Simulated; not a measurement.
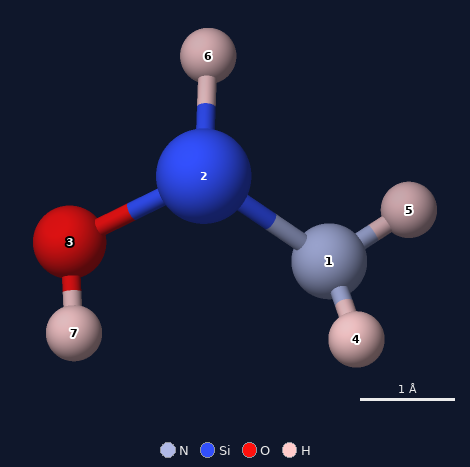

Fig. 1: The structure (ball-and-stick view, seen at a tilt; atoms are numbered from 1 in the order of the input). Bond lengths as drawn: H–N 1.02 Å, H–O 0.99 Å, H–Si 1.43 Å, N–Si 1.75 Å and O–Si 1.69 Å.

**Frequency calculation of SiNH4O**

The run: frequency calculation of SiNH4O, multiplicity 2, SMILES N[SiH]O. Method and program: HF/STO-3G, UHF.

The geometry was optimised with HF/STO-3G. Figures and captions count atoms from 1; the log counts them from 0 in places.

### Input file
```yaml
basis:
  gaussian: {orbitals: STO-3G}
crystal:
  periodic: [false, false, false]
  atoms:
    - {symbol: "N", position_ang: [-0.751187, 0.423461, -0.620896]}
    - {symbol: Si, position_ang: [0.291133, 0.115679, 0.752116]}
    - {symbol: O, position_ang: [1.373223, -1.101947, 0.315642]}
    - {symbol: H, position_ang: [-0.397858, 1.082870, -1.319676]}
    - {symbol: H, position_ang: [-1.693115, 0.740855, -0.377360]}
    - {symbol: H, position_ang: [-0.550938, -0.480361, 1.746315]}
    - {symbol: H, position_ang: [1.789941, -0.848657, -0.541741]}
magnetization: {spin_polarized: true, initial_magnetization: 1}
hamiltonian: {xc: hf}
phonons: {temperatures: {t_min: 298.15, t_max: 298.15, t_step: 1}}
```

Run on 1 thread of Intel Xeon (Granite Rapids), 16 GiB of memory available, shared host.

Launch command:
```bash
dft run job.yaml --threads 1 --pin off --max-ram 3480MiB --events-out events.jsonl --progress --plain --runs-dir runs
```

### Output
```
Functional definition: HF
  name "HF"
  exchange = exact_x
  correlation = 0
316 factors; integrals over basis functions are off by at most 9.9e-6 eV
mean field evaluation 1: about -11303.7943 eV, gradient 1.6e1 eV
mean field evaluation 2: about -11303.8616 eV, gradient 1.6e1 eV
mean field evaluation 4: about -11305.8052 eV, gradient 1.2e0 eV
mean field evaluation 8: about -11305.8380 eV, gradient 1.3e-2 eV
mean field -11305.83804240 eV, -415.4818846861 hartree, gradient 3.4e-5 eV, S^2 0.755134; 0 other end points of the search recorded, 0 dependent functions left out
the calculation of the forces begins
reference -11305.83804240 eV, -415.4818846861 hartree; 17, 16 occupied and 6, 7 virtual orbitals, 316 factors
these checks for a lower state are left out or cut short: stability, starts, cluster_reference, orbital_swaps, neighbouring_geometries, increment
316 factors; integrals over basis functions are off by at most 9.9e-6 eV
mean field evaluation 16: about -11305.8378 eV, gradient 1.4e-6 eV
mean field -11305.83780200 eV, -415.4818758514 hartree, gradient 1.4e-6 eV, S^2 0.755121; 0 other end points of the search recorded, 0 dependent functions left out
[... from here on the field's lines of each further geometry are left out, up to the last ...]
the calculation of the forces begins
reference -11305.83789346 eV, -415.4818792124 hartree; 17, 16 occupied and 6, 7 virtual orbitals, 316 factors
these checks for a lower state are left out or cut short: stability, starts, cluster_reference, orbital_swaps, neighbouring_geometries, increment
316 factors; integrals over basis functions are off by at most 9.9e-6 eV
mean field -11305.83789448 eV, -415.4818792499 hartree, gradient 1.6e-6 eV, S^2 0.755142; 0 other end points of the search recorded, 0 dependent functions left out
the calculation of the forces begins
reference -11305.83789448 eV, -415.4818792499 hartree; 17, 16 occupied and 6, 7 virtual orbitals, 316 factors
Total energy: -11305.83804240 eV, -415.4818846861 hartree
Atom 0 at    -0.751187     0.423461    -0.620896 Å, force    -0.001351    -0.000414    -0.000358 eV/Å
Atom 1 at     0.291133     0.115679     0.752116 Å, force    -0.000034     0.000441     0.000317 eV/Å
Atom 2 at     1.373223    -1.101947     0.315642 Å, force     0.000266    -0.000458     0.000017 eV/Å
Atom 3 at    -0.397858     1.082870    -1.319676 Å, force     0.000458     0.000448     0.000033 eV/Å
Atom 4 at    -1.693115     0.740855    -0.377360 Å, force     0.000233     0.000068    -0.000171 eV/Å
Atom 5 at    -0.550938    -0.480361     1.746315 Å, force     0.000260    -0.000071     0.000164 eV/Å
Atom 6 at     1.789941    -0.848657    -0.541741 Å, force     0.000167    -0.000013    -0.000003 eV/Å
Dipole moment:     0.043955     0.600348    -0.022758 e Å
Vibrations: 175.21 232.29 358.85 600.10 835.02 893.31 910.62 1012.38 1175.66 1289.50 2008.36 2822.29 3954.88 4137.92 4245.37 cm⁻¹, zero-point energy 1.528215 eV
```

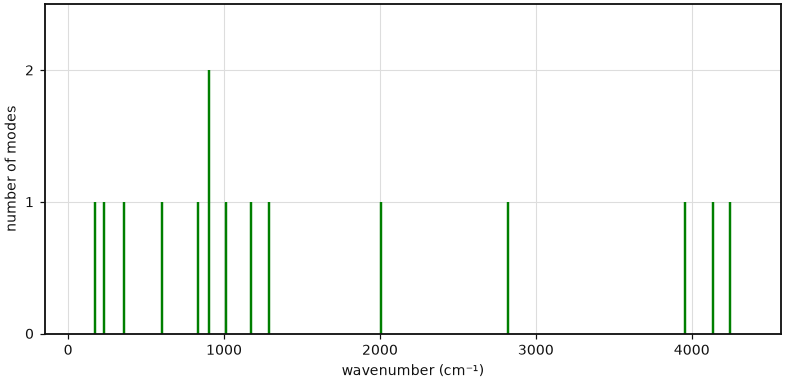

Fig. 2: Harmonic vibrational wavenumbers from the force constants; neighbouring modes closer than 19 cm⁻¹ are counted in one stick. 15 modes from 175 to 4245 cm⁻¹, none imaginary.

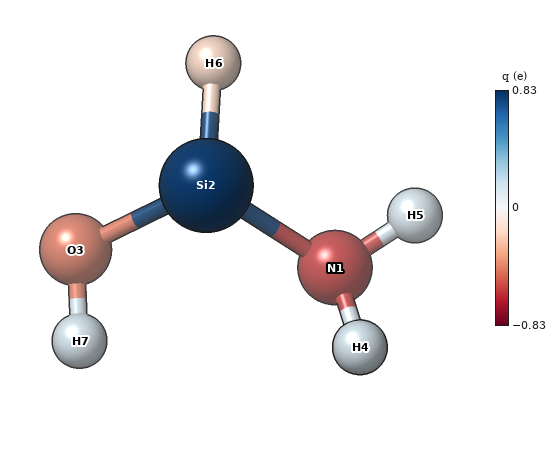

Fig. 3: Mulliken charges, as the colour of each atom (ball-and-stick view, seen on its broad side; atoms are numbered from 1 in the order of the input; Mulliken charges depend strongly on the basis). By element: N −0.58, Si +0.79, O −0.44 and H −0.18 to +0.15 e.

### Results in brief

```tsv
quantity	value
outcome	converged
total energy	−415.481885 hartree
basis functions	23
largest force	0.001 eV/Å
⟨S²⟩	0.755
zero-point energy	0.056161 hartree
dipole moment	2.89 D
wavenumbers, lowest and highest	175 and 4245 cm⁻¹
wall time	7.5 s
peak memory	0.082 GiB
```
